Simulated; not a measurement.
# CH3 on Nb(110), longbridge start, 2x2 cell: photoemission fingerprints, part 2 of 4

Aim: how the adsorbate changes the work function, the valence spectrum and the core levels in CH3 on Nb(110), longbridge start, 2x2 cell.

DFT, PBE, plane-wave PAW, default files, scalar-relativistic.

So far, work function, upper face (eV): step 2 (the clean face) 4.48.

**3. Relaxation**

System of this step: Nb16H3C. The cell holds 20 atoms: 3 H, 1 C and 16 Nb. Cell: a = 6.620 Å, b = 5.733 Å, c = 23.482 Å, α = 90.0°, β = 90.0°, γ = 54.7°. It derives from Nb. How the cell was made: adsorbate; added: CH3; site: longbridge; coverage 0.25 monolayer; cell: 2x2; on one face. Regions: ad, 4 atoms (3 H and 1 C); L1, 4 atoms (4 Nb); L2, 4 atoms (4 Nb); L3, 4 atoms (4 Nb); rest, 4 atoms (4 Nb). Vacuum lies along c.

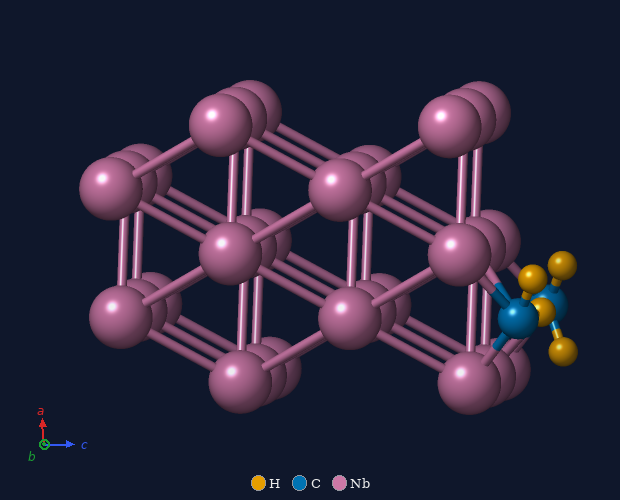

The cell of this step (hydrogen orange, carbon blue, niobium pink). Some periodic images of atoms are drawn too.

The cut or typed positions aren't at rest, and spectra shift with geometry, so the relaxation comes first. 8 atoms are held to stand for the bulk. A dipole correction cancels the field between unlike faces.

File input.yaml:

```yaml
crystal:
  lattice:
    - [6.62, 0.0, 0.0]
    - [3.31, 4.6810468915, 0.0]
    - [0.0, 0.0, 23.4815703372]
  atoms:
    - { symbol: H, position: [0.406635572, 0.0, 0.680600578] }
    - { symbol: H, position: [0.080750212, 0.190128409, 0.680600578] }
    - { symbol: H, position: [0.268089423, 0.809871591, 0.680600578] }
    - { symbol: C, position: [0.252181418, 0.0, 0.665269405] }
    - { symbol: Nb, position: [0.0, 0.0, 0.618424157] }
    - { symbol: Nb, position: [0.5, 0.0, 0.618424157] }
    - { symbol: Nb, position: [0.0, 0.5, 0.618424157] }
    - { symbol: Nb, position: [0.5, 0.5, 0.618424157] }
    - { symbol: Nb, position: [0.75, 0.5, 0.518749245] }
    - { symbol: Nb, position: [0.25, 0.5, 0.518749245] }
    - { symbol: Nb, position: [0.75, 0.0, 0.518749245] }
    - { symbol: Nb, position: [0.25, 0.0, 0.518749245] }
    - { symbol: Nb, position: [0.0, 0.0, 0.419074334] }
    - { symbol: Nb, position: [0.5, 0.0, 0.419074334] }
    - { symbol: Nb, position: [0.0, 0.5, 0.419074334] }
    - { symbol: Nb, position: [0.5, 0.5, 0.419074334] }
    - { symbol: Nb, position: [0.75, 0.5, 0.319399422] }
    - { symbol: Nb, position: [0.25, 0.5, 0.319399422] }
    - { symbol: Nb, position: [0.75, 0.0, 0.319399422] }
    - { symbol: Nb, position: [0.25, 0.0, 0.319399422] }
kpoints:
  mp_grid: { grid: [6, 6, 1] }
scf:
  occupations: { method: fermi_dirac, width: 0.05 }
  n_extra_bands: 16
hamiltonian:
  xc: pbe
  pseudopotentials: { kind: paw }
output:
  forces: true
  write_potential: true
  volumetric_format: []
efield:
  axis: 3
  dipole_correction: true
relax:
  f_tol: 0.03
  max_steps: 45
  constraints: [{ sites: [12, 13, 14, 15, 16, 17, 18, 19] }]
```

The run is started by

```sh
$ dft run input.yaml --threads 8 --pin off --max-ram 20480MiB --backend cpu --events-out ev --progress --plain --runs-dir out
```

Numbers of over 12 decimals in the logs are rounded to 6 here.

Log:

```text
[...]
Crystal: 20 atoms, lattice volume = 727.659 Å³
Basis set: ecut = 420 eV, 14279 PW (Γ), exchange–correlation on 90×80×320 points (8 copies of the dense FFT grid, shifted against one another)
Bands: 124, of which v1, the nominal top of the filled ones, is band 108 counted from 1 (107 counted from 0)
Symmetry: 1 space group operations
[...]
k-points: 20 of 36 (time reversal used)
[...]
SCF iter   1: F=—  HF=-73125.644534 eV  |F-HF|=—  |Δ(HF+E_count)|=         —  Δρ=8.73e-3  dr2=9.13e0  ethr=1.77e-3  p=0.112 e·Å  D=2.78e-2 V/Å  ΔV_dip=-0.65 eV  dr2_dipole=2.42e-1  V_vac-E_F(+/−)=4.23/4.89 eV  ⟨swp⟩=9.6  Hψ=12058  notcnv=0  defer=8
[...]
SCF iter   6: F=-73125.358899 eV  HF=-73125.358908 eV  |F-HF|=9.10e-6  |Δ(HF+E_count)|=   7.89e-6  Δρ=1.93e-5  dr2=1.05e-5  ethr=1.05e-8  p=0.125 e·Å  D=3.11e-2 V/Å  ΔV_dip=-0.73 eV  dr2_dipole=2.70e-6  V_vac-E_F(+/−)=3.80/4.53 eV  ⟨swp⟩=14.1  Hψ=26920  notcnv=0
SCF 1 converged in 6 iterations: F = -73125.358899 eV  dr2 = 1.05e-5
[...]
relax step   1: F+E_penalty+E_count = -73125.35889930 eV  Δ(F+E_penalty+E_count) = +0.000e0 eV  max|allowed force component| = 6.933e0 eV/Å  Δτ_max = 0.0000 Å  (6 SCF iters, dr2 threshold 2.25e-5 eV, accepted)
[...]
SCF iter   6: F=-73127.429874 eV  HF=-73127.429884 eV  |F-HF|=9.80e-6  |Δ(HF+E_count)|=   8.48e-5  Δρ=4.77e-5  dr2=3.22e-5  ethr=4.65e-8  p=0.142 e·Å  D=3.52e-2 V/Å  ΔV_dip=-0.83 eV  dr2_dipole=8.44e-7  V_vac-E_F(+/−)=3.71/4.54 eV  ⟨swp⟩=12.5  Hψ=25237  notcnv=0
SCF 2 converged in 6 iterations: F = -73127.429874 eV  dr2 = 3.22e-5
[...]
relax step   2: F+E_penalty+E_count = -73127.42987389 eV  Δ(F+E_penalty+E_count) = -2.071e0 eV  max|allowed force component| = 2.118e0 eV/Å  Δτ_max = 0.1917 Å  (6 SCF iters, dr2 threshold 1.00e-4 eV, accepted)
[...]
SCF iter   6: F=-73127.964635 eV  HF=-73127.964635 eV  |F-HF|=7.26e-7  |Δ(HF+E_count)|=   1.26e-5  Δρ=2.93e-5  dr2=7.93e-6  ethr=4.65e-8  p=0.150 e·Å  D=3.74e-2 V/Å  ΔV_dip=-0.88 eV  dr2_dipole=1.57e-7  V_vac-E_F(+/−)=3.67/4.54 eV  ⟨swp⟩=12.2  Hψ=23988  notcnv=0
SCF 3 converged in 6 iterations: F = -73127.964635 eV  dr2 = 7.93e-6
[...]
relax step   3: F+E_penalty+E_count = -73127.96463535 eV  Δ(F+E_penalty+E_count) = -5.348e-1 eV  max|allowed force component| = 8.511e-1 eV/Å  Δτ_max = 0.1946 Å  (6 SCF iters, dr2 threshold 1.00e-4 eV, accepted)
[... from here on, the SCF cycles and remarks between the steps are left out ...]
relax step   4: F+E_penalty+E_count = -73128.16918742 eV  Δ(F+E_penalty+E_count) = -2.046e-1 eV  max|allowed force component| = 2.756e-1 eV/Å  Δτ_max = 0.2000 Å  (6 SCF iters, dr2 threshold 6.76e-5 eV, accepted)
relax step   5: F+E_penalty+E_count = -73128.22742614 eV  Δ(F+E_penalty+E_count) = -5.824e-2 eV  max|allowed force component| = 1.810e-1 eV/Å  Δτ_max = 0.2000 Å  (6 SCF iters, dr2 threshold 7.96e-6 eV, accepted)
relax step   6: F+E_penalty+E_count = -73128.26006654 eV  Δ(F+E_penalty+E_count) = -3.264e-2 eV  max|allowed force component| = 2.244e-1 eV/Å  Δτ_max = 0.2000 Å  (6 SCF iters, dr2 threshold 3.43e-6 eV, accepted)
relax step   7: F+E_penalty+E_count = -73128.29768874 eV  Δ(F+E_penalty+E_count) = -3.762e-2 eV  max|allowed force component| = 2.677e-1 eV/Å  Δτ_max = 0.1570 Å  (5 SCF iters, dr2 threshold 2.17e-5 eV, accepted)
relax step   8: F+E_penalty+E_count = -73128.34457724 eV  Δ(F+E_penalty+E_count) = -4.689e-2 eV  max|allowed force component| = 2.940e-1 eV/Å  Δτ_max = 0.1571 Å  (5 SCF iters, dr2 threshold 7.17e-5 eV, accepted)
relax step   9: F+E_penalty+E_count = -73128.40428651 eV  Δ(F+E_penalty+E_count) = -5.971e-2 eV  max|allowed force component| = 1.766e-1 eV/Å  Δτ_max = 0.1950 Å  (5 SCF iters, dr2 threshold 8.65e-5 eV, accepted)
relax step  10: F+E_penalty+E_count = -73128.42861328 eV  Δ(F+E_penalty+E_count) = -2.433e-2 eV  max|allowed force component| = 3.627e-2 eV/Å  Δτ_max = 0.2000 Å  (5 SCF iters, dr2 threshold 1.13e-5 eV, accepted)
relax step  11: F+E_penalty+E_count = -73128.42981113 eV  Δ(F+E_penalty+E_count) = -1.198e-3 eV  max|allowed force component| = 1.046e-1 eV/Å  Δτ_max = 0.0815 Å  (7 SCF iters, accepted)
SCF iter   1: F=—  HF=-73128.431969 eV  |F-HF|=—  |Δ(HF+E_count)|=         —  Δρ=5.50e-4  dr2=2.09e-3  ethr=7.36e-6  p=0.147 e·Å  D=3.65e-2 V/Å  ΔV_dip=-0.86 eV  dr2_dipole=1.20e-4  V_vac-E_F(+/−)=3.67/4.53 eV  ⟨swp⟩=3.0  Hψ=4458  notcnv=0  defer=32
[...]
SCF iter   6: F=-73128.431271 eV  HF=-73128.431271 eV  |F-HF|=2.12e-9  |Δ(HF+E_count)|=   8.46e-8  Δρ=1.19e-6  dr2=1.43e-8  ethr=4.65e-11  p=0.148 e·Å  D=3.67e-2 V/Å  ΔV_dip=-0.86 eV  dr2_dipole=3.26e-11  V_vac-E_F(+/−)=3.67/4.53 eV  ⟨swp⟩=11.1  Hψ=18536  notcnv=0
SCF 12 converged in 6 iterations: F = -73128.431271 eV  dr2 = 1.43e-8
relax step  12: F+E_penalty+E_count = -73128.43127056 eV  Δ(F+E_penalty+E_count) = -1.459e-3 eV  max|allowed force component| = 1.486e-2 eV/Å  Δτ_max = 0.0121 Å  (6 SCF iters, accepted)
NSCF: frozen V_eff on 20 k-points
[...]
SCF converged after 6 iterations
Free energy (F): -73128.431271 eV
[...]
Internal energy: -73128.273307 eV  (E = F + TS)
E sigma→0 (E₀):  -73128.352289 eV
Entropy (-TS):   -0.157963 eV (-7.898 meV/atom)
Fermi energy:    4.960942 eV
Dipole field:    D = 0.036695 V/Å  (p = 0.147561 e·Å, saw-weighted, corrected)
Work function:   Φ+ = 3.6669 eV   Φ− = 4.5285 eV
[...]
--- Forces (eV/Å), atoms counted from 1 ---
  atom   1  H     -0.00191887     0.00286061     0.00199765
  atom   2  H      0.00096111    -0.01485837    -0.00602708
  atom   3  H      0.00214029     0.00175748     0.00222767
  atom   4  C      0.00097679     0.00922653    -0.00345540
  atom   5  Nb    -0.00045434    -0.00405713     0.01085364
  atom   6  Nb     0.00178585    -0.00173401     0.01196012
  atom   7  Nb     0.00015419     0.00783593    -0.00955201
  atom   8  Nb     0.00083433     0.00464831     0.00199231
  atom   9  Nb    -0.00013128    -0.00104915    -0.00017181
  atom  10  Nb    -0.00051518    -0.00237297    -0.00213249
  atom  11  Nb    -0.00088231    -0.00058167    -0.00057484
  atom  12  Nb    -0.00086326    -0.00102023    -0.00802819
  atom  13  Nb     0.06555352    -0.01199382    -0.49521548
  atom  14  Nb    -0.06718497    -0.01217913    -0.49526515
  atom  15  Nb    -0.00035171     0.04329700    -0.30567862
  atom  16  Nb    -0.00070572    -0.00447387    -0.35735250
  atom  17  Nb     0.00906659    -0.01373624     0.38473730
  atom  18  Nb    -0.00892716    -0.01360495     0.38506342
  atom  19  Nb     0.00023505     0.01652996     0.37867359
  atom  20  Nb     0.00023772    -0.00451253     0.50594790
  max |Σ_I F_I| component: 1.82e-5 eV/Å
--- Band table (eV; the first three rows and the last of 20) ---
  k-point 0: bands = [... 104 lower, 5.1405, 5.1961, 5.2486, 5.4455, 5.5825, 5.7024, 6.3973, 6.4675, ... 12 higher]
  k-point 1: bands = [... 104 lower, 5.1564, 5.1643, 5.2133, 5.3051, 5.3937, 5.4430, 5.8487, 5.8517, ... 12 higher]
  k-point 2: bands = [... 104 lower, 4.8219, 4.9124, 5.0276, 5.1100, 5.1799, 5.1895, 5.2945, 5.3994, ... 12 higher]
  k-point 19: bands = [... 104 lower, 4.5583, 4.6250, 4.6421, 4.6666, 4.6942, 5.0246, 5.1072, 5.1804, ... 12 higher]
--- Relaxed structure (12 steps of the walk, 12 accepted, 0 SCFs on fresh bases) ---
  F+E_penalty+E_count = -73128.43127056 eV   max|allowed force component| = 1.486e-2 eV/Å
  atoms:
    - { symbol: H, position: [0.373066, 0.016964, 0.709200] }
    - { symbol: H, position: [0.077728, 0.343833, 0.711626] }
    - { symbol: H, position: [0.109151, 1.017076, 0.709189] }
    - { symbol: C, position: [0.183673, 0.131961, 0.689820] }
    - { symbol: Nb, position: [-0.00127757, 0.00268417, 0.617160] }
    - { symbol: Nb, position: [0.498156, 0.0025873, 0.617162] }
    - { symbol: Nb, position: [-0.00222725, 0.504020, 0.615598] }
    - { symbol: Nb, position: [0.508960, 0.481598, 0.611752] }
    - { symbol: Nb, position: [0.750187, 0.498838, 0.519010] }
    - { symbol: Nb, position: [0.250772, 0.498853, 0.519019] }
    - { symbol: Nb, position: [0.750452, -0.00109455, 0.517077] }
    - { symbol: Nb, position: [0.249715, 0.000378118, 0.520158] }
    - { symbol: Nb, position: [0.0, 0.0, 0.419074] }
    - { symbol: Nb, position: [0.5, 0.0, 0.419074] }
    - { symbol: Nb, position: [2.7755575615628914e-17, 0.500000, 0.419074] }
    - { symbol: Nb, position: [0.500000, 0.500000, 0.419074] }
    - { symbol: Nb, position: [0.75, 0.500000, 0.319399] }
    - { symbol: Nb, position: [0.25, 0.500000, 0.319399] }
    - { symbol: Nb, position: [0.750000, 0.0, 0.319399] }
    - { symbol: Nb, position: [0.25, 0.0, 0.319399] }
```

Run time: 2.1 min. Hardware: 8 threads of Intel Xeon 6975P-C (Granite Rapids), shared host; peak memory 3.9 GiB.

The steps of the relaxation:

```csv
step,energy less that of the first step (eV),largest force component (eV/Å)
1,0.0000,6.9334
2,-2.0710,2.1181
3,-2.6057,0.8511
4,-2.8103,0.2756
5,-2.8685,0.1810
6,-2.9012,0.2244
7,-2.9388,0.2677
8,-2.9857,0.2940
9,-3.0454,0.1766
10,-3.0697,0.0363
11,-3.0709,0.1046
12,-3.0724,0.0149
```

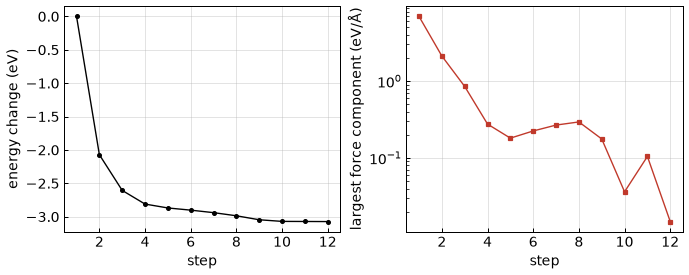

Energy and largest force along the relaxation.

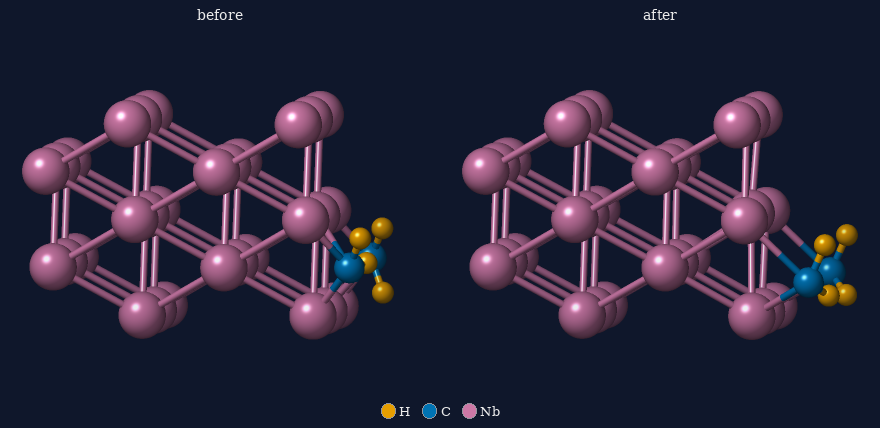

Before and after, at one scale.

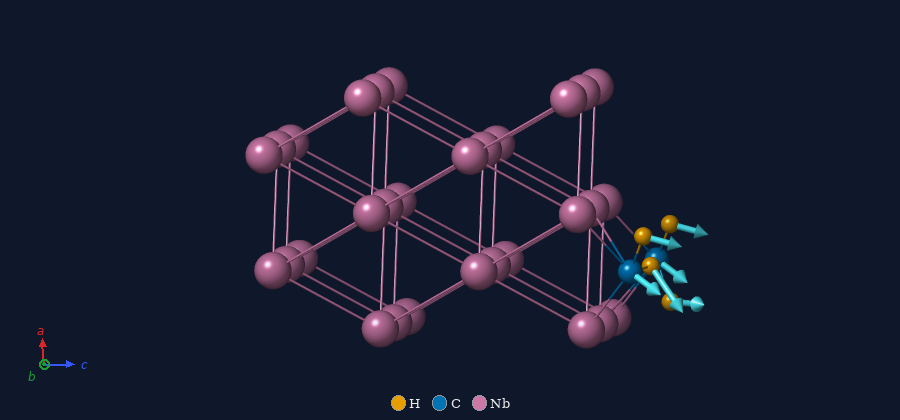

Displacements in the relaxation, scaled; the longest in the cell stands for 1.24 Å. Some periodic images of atoms are drawn too.

The atoms that moved most (Å):

```csv
atom,dx,dy,dz,length
H3,-0.366,0.970,0.671,1.235
H2,0.489,0.720,0.729,1.135
C4,-0.017,0.618,0.576,0.845
H1,-0.166,0.079,0.672,0.696
Nb8,-0.002,-0.086,-0.157,0.179
Nb7,-0.001,0.019,-0.066,0.069
Nb11,-0.001,-0.005,-0.039,0.040
Nb12,-0.001,0.002,0.033,0.033
```

The relaxed structure:

```cif
data_structure
_symmetry_space_group_name_H-M 'P 1'
_symmetry_Int_Tables_number 1
_cell_length_a 6.6200
_cell_length_b 5.7331
_cell_length_c 23.4816
_cell_angle_alpha 90.000
_cell_angle_beta 90.000
_cell_angle_gamma 54.736
_cell_volume 727.66
loop_
_atom_site_label
_atom_site_type_symbol
_atom_site_fract_x
_atom_site_fract_y
_atom_site_fract_z
_atom_site_occupancy
H1 H 0.37307 0.01696 0.70920 1
H2 H 0.07773 0.34383 0.71163 1
H3 H 0.10915 0.01708 0.70919 1
C4 C 0.18367 0.13196 0.68982 1
Nb5 Nb 0.99872 0.00268 0.61716 1
Nb6 Nb 0.49816 0.00259 0.61716 1
Nb7 Nb 0.99777 0.50402 0.61560 1
Nb8 Nb 0.50896 0.48160 0.61175 1
Nb9 Nb 0.75019 0.49884 0.51901 1
Nb10 Nb 0.25077 0.49885 0.51902 1
Nb11 Nb 0.75045 0.99891 0.51708 1
Nb12 Nb 0.24971 0.00038 0.52016 1
Nb13 Nb 0.00000 0.00000 0.41907 1
Nb14 Nb 0.50000 0.00000 0.41907 1
Nb15 Nb 0.00000 0.50000 0.41907 1
Nb16 Nb 0.50000 0.50000 0.41907 1
Nb17 Nb 0.75000 0.50000 0.31940 1
Nb18 Nb 0.25000 0.50000 0.31940 1
Nb19 Nb 0.75000 0.00000 0.31940 1
Nb20 Nb 0.25000 0.00000 0.31940 1
```

This step gave:

```
free energy               : -73128.4313 eV
energy at zero smearing   : -73128.3523 eV
smearing term TS          : 0.1580 eV
Fermi energy              : 4.961 eV
symmetry operations       : 1
work function, upper face : 3.667 eV
work function, lower face : 4.528 eV
```

The relaxation ends 154 meV an atom lower, with a largest force component of 0.015 eV/Å on the free atoms. Between step 2 and this run (20 atoms) the value for the work function, upper face moves from 4.48 eV to 3.67 eV (-18 %).

[end of part 2 of 4]

[Logs are printed without paths, hosts, clocks, repeated set-up lines and the standing remarks that a program may print on its own settings, such as how far it seeks lower states.]

[Hosts, paths, dates, database ids (printed as entryN), source tags and the programs' standing remarks are cut or masked in the printed files.]

[Maps of the electrostatic potential energy from the program leave out the sawtooth potential of an applied field or a dipole correction, so their vacuum need not be flat; work functions include it.]
